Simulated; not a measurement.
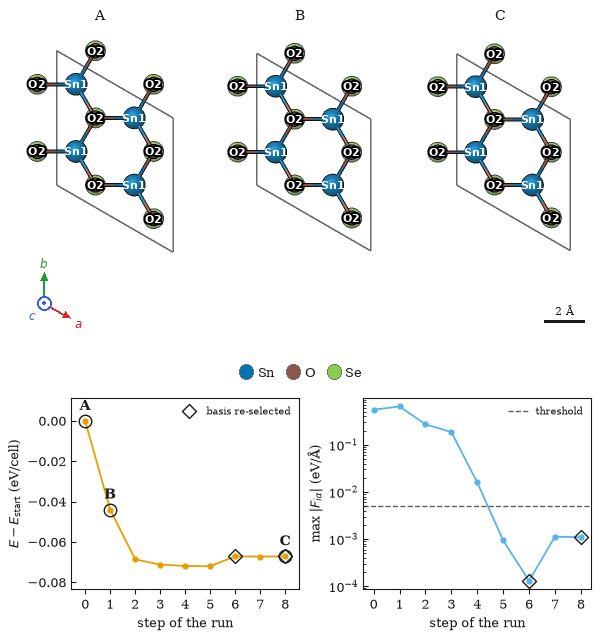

Frames of a relaxation of a slab of composition SnSeO, marked on the history of the run. Style: ball-and-stick. Shown: the 2 × 2 repeat of the cell, outlined in the plane, without the vacuum, along the c axis.

All numbers below come from DFT, LDA, plane waves, PAW. Set-up: plane-wave cutoff 420 eV; k-point mesh 12 × 12 × 1; occupations fermi dirac; smearing width 0.02 eV; no spin polarisation; cell and atoms relaxed; force threshold 0.005 eV/Å.

### Describe the path.

The largest move relative to the cell and the layer's centre is that of the Se atom, 0.027 Å along the normal (+c). Largest moves by element: Se 0.027 Å, O 0.023 Å, Sn 0.003 Å. In the plane the drawn cell goes a 6.880 → 6.722 Å (−2.3 %), b 6.880 → 6.722 Å (−2.3 %). Near-neighbour distances that change, for instance: Se–Sn 2.780 → 2.726 Å, O–Sn 2.223 → 2.173 Å. After 6 accepted moves (8 points after the start) the energy has fallen by 67.1 meV per cell of the calculation. Largest force component: 0.56 eV/Å at the start, 0.0011 eV/Å at the end. At 2 points the geometry stayed and the basis and grid were re-selected for the new cell (energy shift of 4.9 meV per cell of the calculation at most each time). Energy changes below include the shifts from bases selected anew. From step 0 to 1: the Se atom moves most (0.08 Å), energy −43.9 meV per cell of the calculation. From step 1 to 8: the Se atom moves most (0.05 Å), energy −23.2 meV per cell of the calculation.

```json
{"step": "0", "E − E(0), meV/atom": "0.00", "largest force component, eV/Å": "0.5567", "note": ""}
{"step": "1", "E − E(0), meV/atom": "-14.64", "largest force component, eV/Å": "0.6516", "note": ""}
{"step": "2", "E − E(0), meV/atom": "-22.84", "largest force component, eV/Å": "0.2722", "note": ""}
{"step": "3", "E − E(0), meV/atom": "-23.72", "largest force component, eV/Å": "0.1864", "note": ""}
{"step": "4", "E − E(0), meV/atom": "-23.94", "largest force component, eV/Å": "0.0159", "note": ""}
{"step": "5", "E − E(0), meV/atom": "-23.99", "largest force component, eV/Å": "0.0009", "note": ""}
{"step": "6", "E − E(0), meV/atom": "-22.35", "largest force component, eV/Å": "0.0001", "note": "same geometry, new basis"}
{"step": "7", "E − E(0), meV/atom": "-22.39", "largest force component, eV/Å": "0.0011", "note": ""}
{"step": "8", "E − E(0), meV/atom": "-22.36", "largest force component, eV/Å": "0.0011", "note": "same geometry, new basis"}
```
